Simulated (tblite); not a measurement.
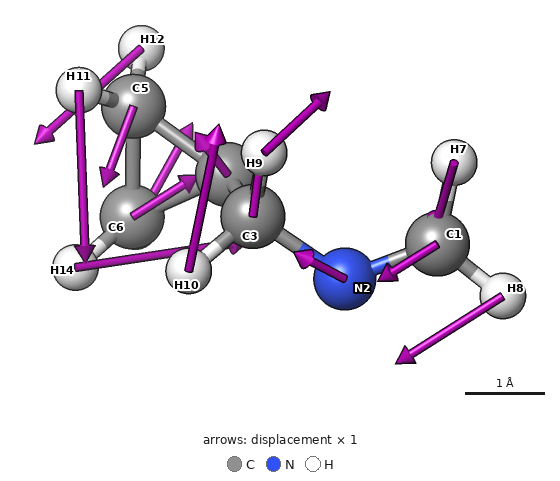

A relaxation of C₅H₈N (multiplicity 2). The starting structure is drawn; purple arrows show the displacements, at their true length. The two geometries are superimposed by the best rigid fit.

A ball-and-stick model, seen at a tilt.

The calculation used tblite, GFN2-xTB geometry optimisation, gas phase. 

**Atoms of which element are displaced furthest, and by how much?**

Hydrogen: up to 2.41 Å, against 1.14 Å for carbon.

**Describe the change and its energy.**

After 191 geometry steps the energy has fallen by 52.7 kJ/mol. An H atom moves most after the best rigid fit: 2.41 Å. Largest moves by element: H 2.41 Å, C 1.14 Å, N 0.89 Å. Some distances before and after: C–C 1.529 → 1.477 Å, C–C 1.516 → 1.464 Å, C–H 1.126 → 1.093 Å, C–C 1.496 → 1.463 Å. Bond angles that change, for instance: C–C–C 118.5° → 133.0°, C–C–C 119.4° → 133.6°, C–C–H 113.3° → 119.4°. Among other motions, torsion angles change about C–C by about 140°. Cost: 1.2 s on 1 thread of Arm Neoverse N1, with other jobs on the host.
